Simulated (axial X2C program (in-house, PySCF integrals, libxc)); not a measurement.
**Run report: HsAl, relativistic diatomic calculation**

HsAl, single determinant with Ω = 3/2. Computed at this level: LDA, two-component X2C with atomic mean-field Coulomb and Gaunt terms, Hs dyall-cv3z, Al dyall-v3z (cores contracted) (axial X2C program (in-house, PySCF integrals, libxc)).

**The input**
```
{"zs": [108, 13], "q": 0, "bas": ["dyall-cv3z", "dyall-v3z"], "levels": ["PBE0", "HF", "LDA"], "cc": true, "r0": 2.6, "thr": -2.0, "nmax": 90, "npts": 10, "nst": 2, "ntry": 6}
```

The line is the task of a batch: nuclear charges, charge, bases, the levels to run, a first guess of the distance and further settings. This report covers LDA with spin-orbit coupling. The log is that of the reference distance 2.434 Å.

Hardware: 1 thread of Arm Neoverse N1, 24 GiB of memory available, shared host.

Launched within a batch (the task file carries these settings):
```bash
python <driver script> task.json out
```

**The program's output**
```
two-component X2C + atomic mean field  LDA
basis functions 270  fitting functions 1249  grid points 5083
iter        total energy     max residual
   1     -42995.512460344     4.90e+00
   2     -42995.544027595     5.56e-02
   3     -42995.542570899     1.05e-02
   4     -42995.541426168     1.59e-02
   5     -42995.540329081     1.53e-02
   6     -42995.544894365     2.52e-03
   7     -42995.545083833     7.34e-04
   8     -42995.545098284     1.43e-04
   9     -42995.545099072     7.16e-05
  10     -42995.545099203     6.39e-06
  11     -42995.545099205     5.57e-06
converged
one-electron -58509.80400981  Coulomb 15926.68964627  exact exchange 0.00000000  xc functional -663.06847765  nuclear repulsion 305.24437310  atomic mean-field constant -54.60663112
```

**The points of the curve**

```
R (Å)    E (hartree)  dipole (D; origin at the first atom, positive when the second is positive)  highest filled (eV)  lowest empty (eV)
2.288  −42995.541965                                                                        0.56                −4.75              −4.55
2.361  −42995.544824                                                                        0.64                −4.69              −4.48
2.434  −42995.545099                                                                        0.75                −4.62              −4.41
2.519  −42995.543015                                                                        0.90                −4.54              −4.33
2.604  −42995.539143                                                                        1.07                −4.45              −4.25
```

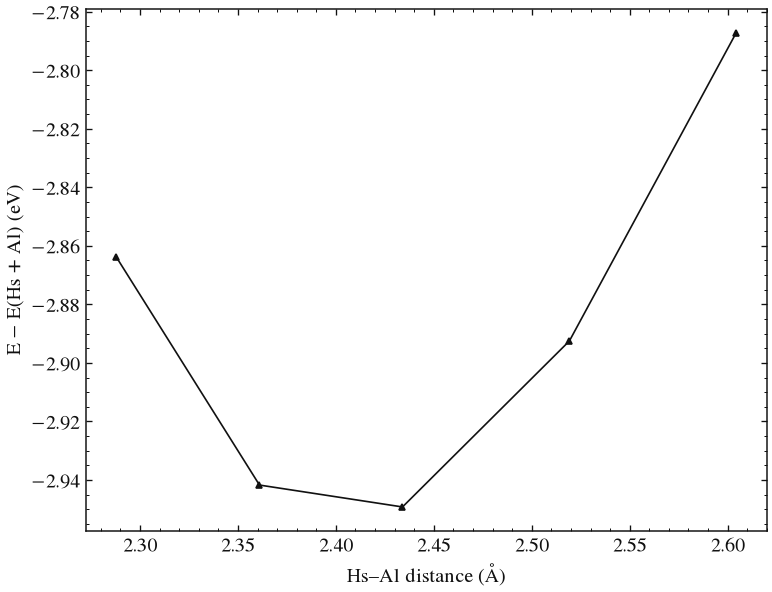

**Figure 1.** Energy at 5 bond lengths, for one set of occupations held fixed; the line joins the points. A polynomial of degree 3 through 5 points gives rₑ = 2.405 Å, ωₑ = 348.8 cm⁻¹ and Bₑ = 0.1188 cm⁻¹. The minimum lies 2.95 eV below Hs + Al, each computed as one determinant at the same level.

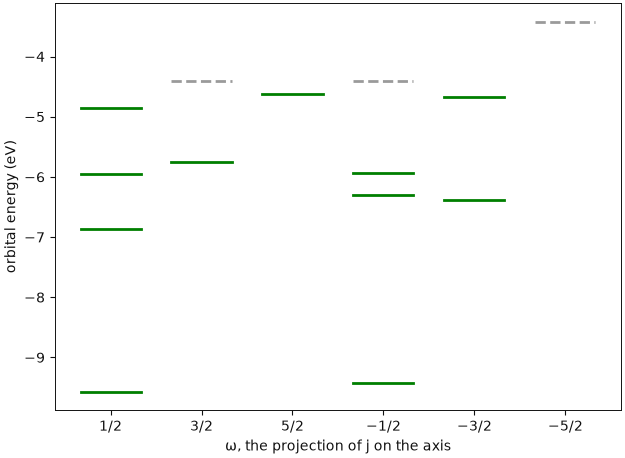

**Figure 2.** Orbital energies near the frontier at 2.43 Å, filled (solid) and empty (dashed). The highest filled spinor (5/2; 99 % Hs d) lies at −4.62 eV, the lowest empty one (3/2; 89 % Hs d, 9 % Al p) at −4.41 eV.

**Key numbers**

- outcome: converged
- bond length rₑ: 2.405 Å
- ωₑ: 348.8 cm⁻¹
- energy at the minimum: −42995.54525 hartree
- depth below the fragments: 2.95 eV
- wall time: 4 s

**Remarks**

Caveats: 5 of the 10 points asked for were kept.
